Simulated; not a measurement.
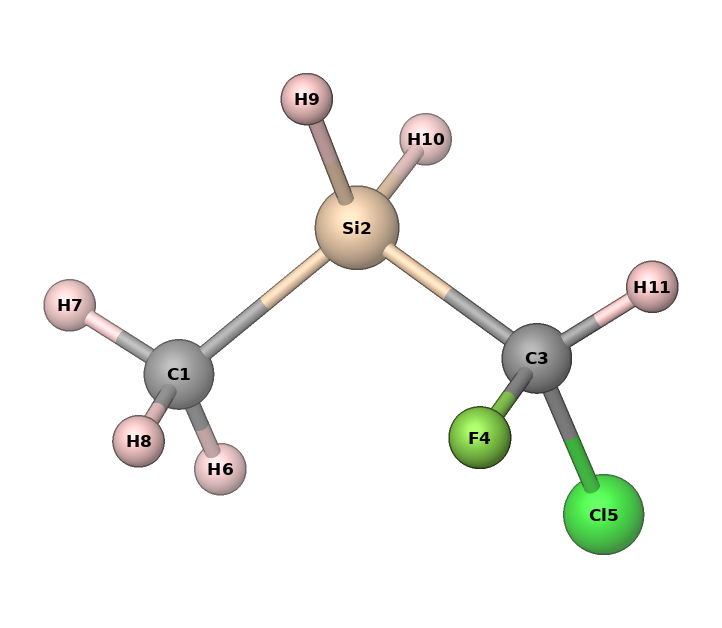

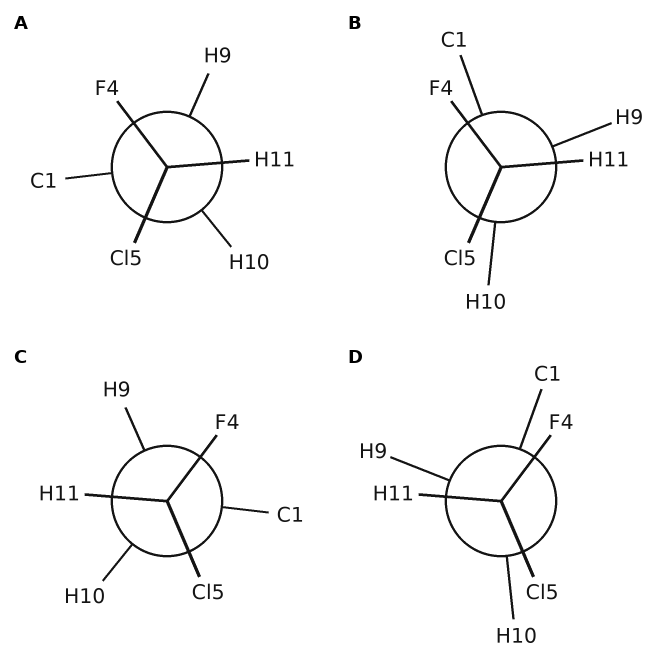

Depth is shown by fading: the farther an atom, the more it takes the colour of the background. Bonds that would overlap in a projection are set slightly apart. The geometry was computed by an optimisation with PBE-D4/def2-SVP. No frequency run is at hand to confirm it as a minimum.

Which Newman projection shows the view along C3–Si2, with C3 in front?

Answer. A. The torsion angle Cl5–C3–Si2–C1 is 60°, synclinal (gauche).

The calculation behind this (11 atoms in its input) needed 5.5 s of wall time on 4 threads of Arm Neoverse V2. The host was shared with other jobs. The program was a development build.
